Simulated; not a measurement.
Frequency calculation of CH₆BSb

CH₆BSb, SMILES C[BH][SbH2], computed with PBE/def2-SVP, RKS, core potentials def2-SVP.

The geometry was optimised with PBE/def2-SVP. Figures and captions count atoms from 1; the log counts them from 0 in places.

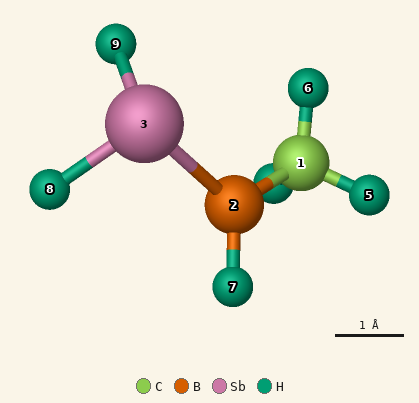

*The structure (ball-and-stick view, seen at a tilt; atoms are numbered from 1 in the order of the input). Sticks mark near contacts.*

## Input file
```yaml
crystal:
  periodic: [false, false, false]
  atoms:
    - {symbol: C, position_ang: [-0.705160, 0.984620, -0.602343]}
    - {symbol: B, position_ang: [0.380252, -0.134878, -0.539989]}
    - {symbol: Sb, position_ang: [1.450810, -0.772374, 1.332708]}
    - {symbol: H, position_ang: [-1.650224, 0.453624, -0.876442]}
    - {symbol: H, position_ang: [-0.533475, 1.689597, -1.445055]}
    - {symbol: H, position_ang: [-0.903052, 1.550807, 0.327996]}
    - {symbol: H, position_ang: [0.750961, -0.669992, -1.572655]}
    - {symbol: H, position_ang: [1.252237, -2.460505, 1.017915]}
    - {symbol: H, position_ang: [0.046052, -0.687099, 2.340665]}
basis:
  gaussian: {orbitals: def2-SVP}
hamiltonian: {xc: {name: PBE}}
phonons: {temperatures: {t_min: 298.15, t_max: 298.15, t_step: 1}}
```

Hardware: 1 thread of Intel Xeon (Granite Rapids), 16 GiB of memory available, shared host.

Launch command:
```bash
dft run run.yaml --threads 1 --pin off --max-ram 3480MiB --events-out events.jsonl --progress --plain --runs-dir runs
```

## Log
```
Functional definition: PBE
  name "PBE"
  parameter kappa = 0.804
  parameter beta = 0.06672455060314922
  exchange = pbe_x(kappa = kappa, mu = beta*pi^2/3)
  correlation = pbe_c(beta = beta)
976 factors; their error is unknown
mean field evaluation 1: about -8335.6948 eV, gradient 5.2e1 eV
mean field evaluation 2: about -8319.5011 eV, gradient 8.5e1 eV
mean field evaluation 4: about -8343.1159 eV, gradient 8.2e0 eV
mean field evaluation 8: about -8343.3775 eV, gradient 7.3e-2 eV
mean field evaluation 16: about -8343.3554 eV, gradient 8.2e-5 eV
mean field -8343.35539529 eV, -306.6126554474 hartree, gradient 8.1e-6 eV, S^2 0.000000; 0 other end points of the search recorded, 0 dependent functions left out
the calculation of the forces begins
reference -8343.35543120 eV, -306.6126567671 hartree; 20, 20 occupied and 64, 64 virtual orbitals, 976 factors
these checks for a lower state are left out or cut short: stability, starts, cluster_reference, orbital_swaps, neighbouring_geometries, increment
976 factors; their error is unknown
mean field -8343.35526968 eV, -306.6126508315 hartree, gradient 2.6e-6 eV, S^2 0.000000; 0 other end points of the search recorded, 0 dependent functions left out
[... from here on the field's lines of each further geometry are left out, up to the last ...]
the calculation of the forces begins
reference -8343.35541560 eV, -306.6126561937 hartree; 20, 20 occupied and 64, 64 virtual orbitals, 976 factors
these checks for a lower state are left out or cut short: stability, starts, cluster_reference, orbital_swaps, neighbouring_geometries, increment
976 factors; their error is unknown
mean field -8343.35537879 eV, -306.6126548411 hartree, gradient 1.4e-6 eV, S^2 0.000000; 0 other end points of the search recorded, 0 dependent functions left out
the calculation of the forces begins
reference -8343.35541470 eV, -306.6126561606 hartree; 20, 20 occupied and 64, 64 virtual orbitals, 976 factors
Total energy: -8343.35543120 eV, -306.6126567671 hartree
Atom 0 at    -0.705160     0.984620    -0.602343 Å, force    -0.001008     0.000099     0.000067 eV/Å
Atom 1 at     0.380252    -0.134878    -0.539989 Å, force     0.000666    -0.000448     0.001106 eV/Å
Atom 2 at     1.450810    -0.772374     1.332708 Å, force    -0.000653     0.000380    -0.001697 eV/Å
Atom 3 at    -1.650224     0.453624    -0.876442 Å, force     0.000653     0.000457    -0.000156 eV/Å
Atom 4 at    -0.533475     1.689597    -1.445055 Å, force    -0.000292     0.000091     0.000026 eV/Å
Atom 5 at    -0.903052     1.550807     0.327996 Å, force     0.000251    -0.000230    -0.000144 eV/Å
Atom 6 at     0.750961    -0.669992    -1.572655 Å, force     0.000402    -0.000139     0.000089 eV/Å
Atom 7 at     1.252237    -2.460505     1.017915 Å, force    -0.000302     0.000243     0.000534 eV/Å
Atom 8 at     0.046052    -0.687099     2.340665 Å, force     0.000281    -0.000453     0.000175 eV/Å
Dipole moment:    -0.159332     0.149404    -0.118598 e Å
Vibrations: 90.09 150.88 197.38 381.71 452.03 545.13 608.55 774.51 795.39 822.58 1008.36 1068.66 1244.30 1357.22 1384.92 1873.69 1892.33 2530.91 2936.08 3010.87 3073.11 cm⁻¹, zero-point energy 1.624112 eV
```

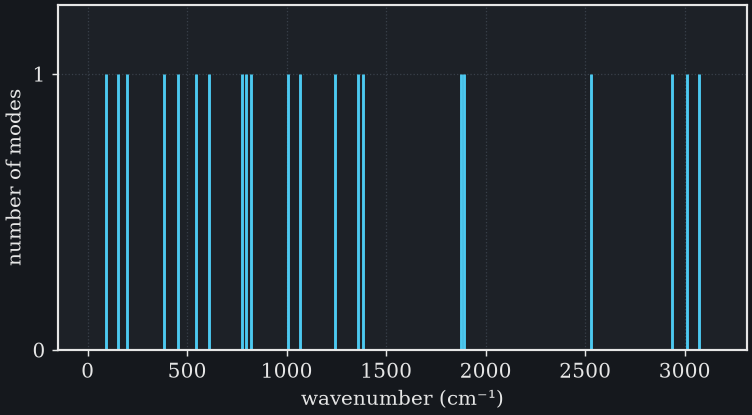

*Harmonic vibrational wavenumbers from the force constants; neighbouring modes closer than 14 cm⁻¹ are counted in one stick.*

21 modes from 90 to 3073 cm⁻¹, none imaginary.

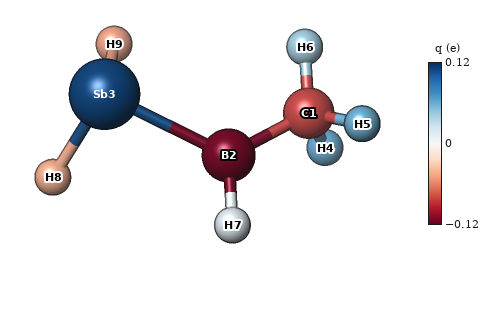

*Mulliken charges, as the colour of each atom (ball-and-stick view, seen at a tilt; atoms are numbered from 1 in the order of the input; Mulliken charges depend strongly on the basis).*

By element: C −0.08, B −0.12, Sb +0.11 and H −0.05 to +0.07 e.

## Results in brief

- outcome: converged
- total energy: −306.612657 hartree
- basis functions: 84
- largest force: 0.002 eV/Å
- zero-point energy: 0.059685 hartree
- dipole moment: 1.19 D
- wavenumbers, lowest and highest: 90 and 3073 cm⁻¹
- wall time: 44 s
- peak memory: 0.12 GiB
